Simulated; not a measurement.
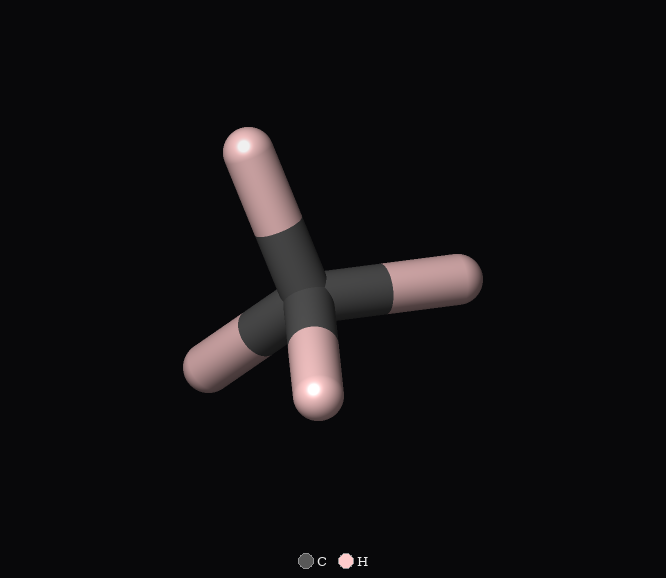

A stick model of a molecule.

Computed geometry: PBE0-D4/def2-TZVP optimisation.

Count the atoms of each element.

CH₄, 5 atoms: 1 carbon and 4 hydrogen.

Which point group does it belong to?

Td.

The parts below concern this one geometry. Atoms keep their numbers from picture to picture.

Shape

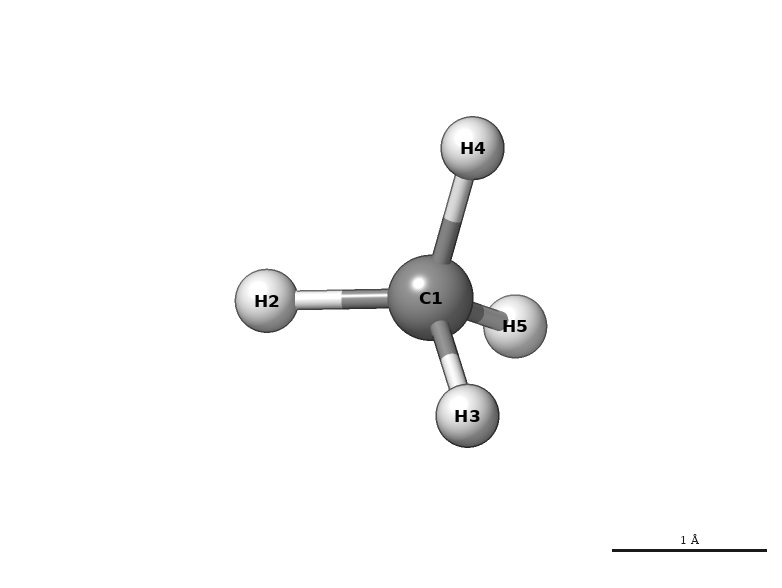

What are the angles H2–C1–H3?

| angle | degrees |
| --- | --- |
| H2–C1–H3 | 109.5 |

Electronic properties

Properties computed with RHF-CCSD(T), frozen core/def2-TZVPP.

Estimate the T1 diagnostic.

0.007.

Vibrations

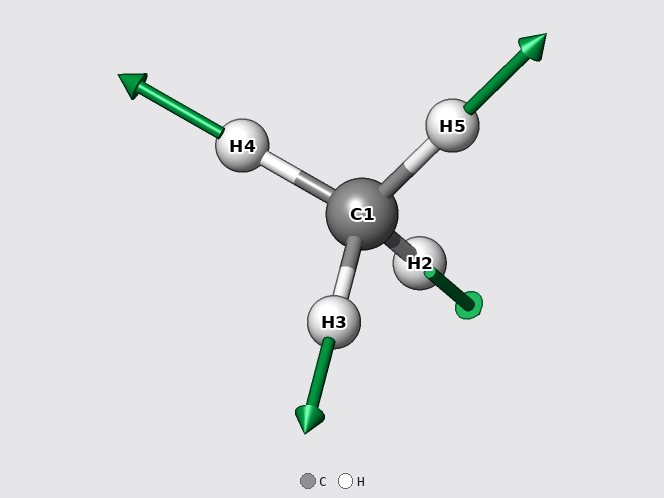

The arrows show one normal mode. Harmonic vibrations computed with RKS PBE0-D4/def2-TZVP at a stationary point of the same level.

Describe the motion.

Mostly in-phase stretching of 4 C–H bonds.

At what wavenumber does it lie?

3047 cm⁻¹; it is mode 6 of 9 counted from the lowest.

Thermal motion

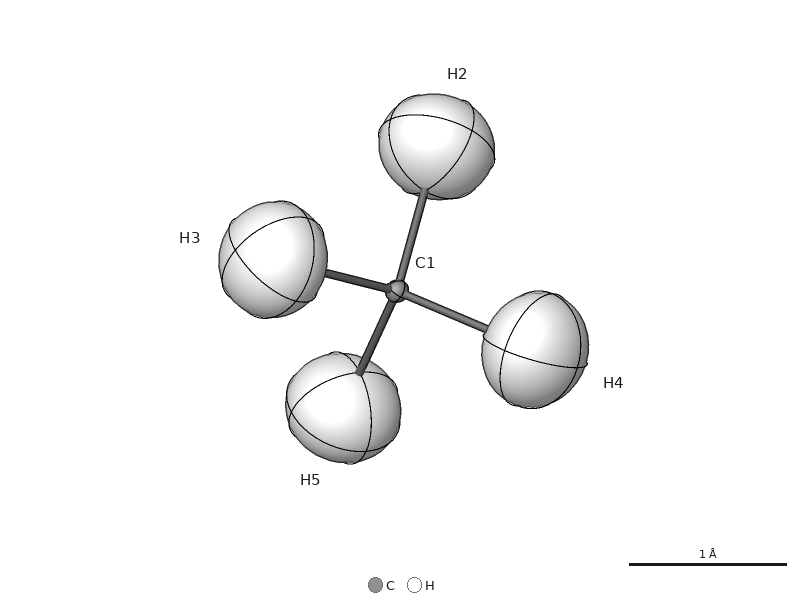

Displacement ellipsoids at the 50 % level, enlarged 3 times, from the internal vibrations of the free molecule (harmonic, no overall translation or rotation; no half-axis is drawn under 0.075 Å). Vibrations computed with RKS PBE0-D4/def2-TZVP. Temperature: 0 K (zero-point motion alone).

Which atom moves most?

H2, H3, H4, H5, with U_eq = 0.0061 Å².

Give the displacement parameters, one line for each set of equivalent atoms.

```tsv
atom	U_eq (Å²)	rms amplitudes (Å)
C1	0.00021	0.014, 0.014, 0.014
H2, H3, H4, H5	0.0061	0.071, 0.081, 0.081
```

Charges

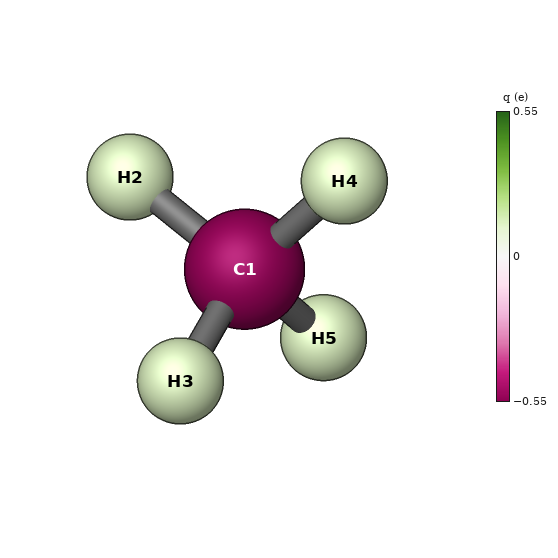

Atoms are coloured by their Mulliken charges. Method: RKS PBE0-D4/def2-TZVP.

List the Mulliken charges.

| atom | value (e) |
| --- | --- |
| C1 | −0.53 |
| H2 | 0.13 |
| H3 | 0.13 |
| H4 | 0.13 |
| H5 | 0.13 |

Mulliken values depend strongly on the basis set and can even reverse the polarity of a bond.

Wall-clock times with 5 atoms in the input: CCSD(T)/def2-TZVPP, 0.65 s; PBE0-D4/def2-TZVP relaxation, 0.9 s; PBE0-D4/def2-TZVP vibrational analysis, 3.9 s. They ran on 4 threads of Arm Neoverse V1. Launch command: `dft run in.yaml --threads 4 --pin off --events-out ev --progress --plain --max-ram 9574MiB`. Each time covers all that its run computed. The hosts were shared, and the program was a development build.
